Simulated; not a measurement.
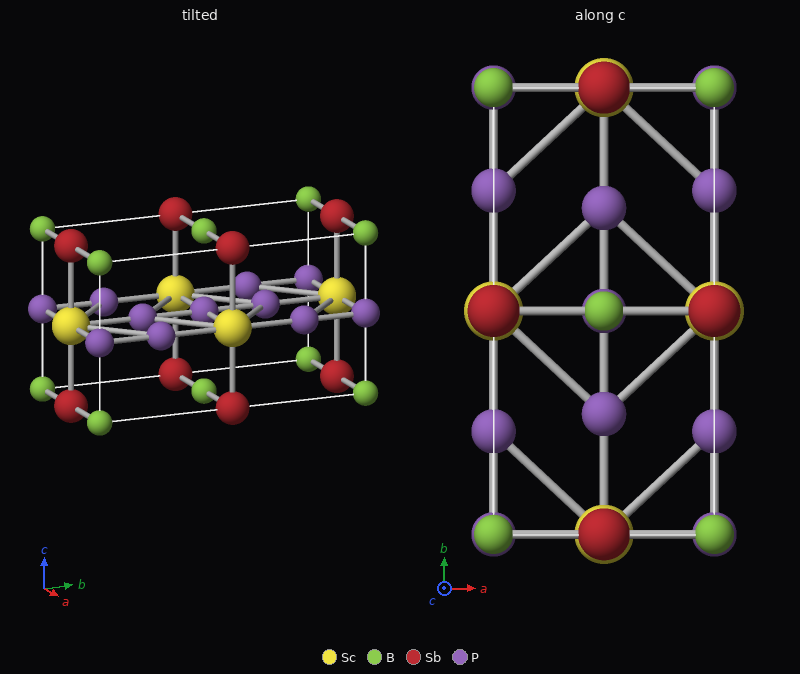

Figure: ball-and-stick view slightly off an axis and along the c axis. The wireframe shows the conventional unit cell. Cell: a = 4.93 Å, b = 9.98 Å, c = 5.70 Å, α = 90.00°, β = 90.00°, γ = 90.00°.

The cell started as a random cell made by a generator, so it need not be a real form of the compound. Earlier steps of the study, as a rule a relaxation of our own, may have changed the cell and positions, so they can lie some per cent off the listed ones. A calculation with the program used it as input.

Summary of the structure:

Answer. This is ScBSbP3. The atoms follow space group Cmmm (No. 65); the Bravais lattice is base-centred orthorhombic. Cell content 2 Sc, 2 B, 2 Sb, 6 P; Z = 2.

Level of theory and settings: DFT PBE, scalar-relativistic, plane waves, PAW, cutoff 420 eV, k-points about 0.18 Å⁻¹ apart, Gaussian smearing of 0.1 eV, no spin polarisation.

What is the band gap, if any?

Answer. A metal: bands cross the Fermi level.

Predict the Bader charges.

Answer. Sc +1.53 e; B -0.16 e; Sb -0.17 e; P -0.54 to -0.33 e.

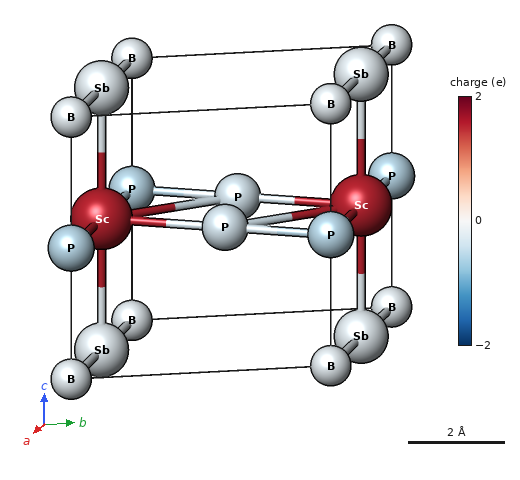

The atoms coloured by those charges. The run's cell of 6 atoms is drawn in a reduced setting, so axes and origin can differ from the first picture.

Is this the optimised geometry for these settings?

Answer. Yes. All forces vanish to within 0.01 eV/Å. The pressure is 0.0 GPa, close to zero.

Run time: the PBE single point behind this (6 atoms in its input) took 5.5 min (wall time) on one thread of Intel Xeon at 2.5 GHz (Skylake/Cascade Lake), with a peak memory of 0.89 GiB. Launch command: `dft run input.yaml --threads 1 --pin off --max-ram 2560MiB --backend cpu --events-out ev --progress --plain --runs-dir out`. The host was shared, so the time is rough. The program was a development build.
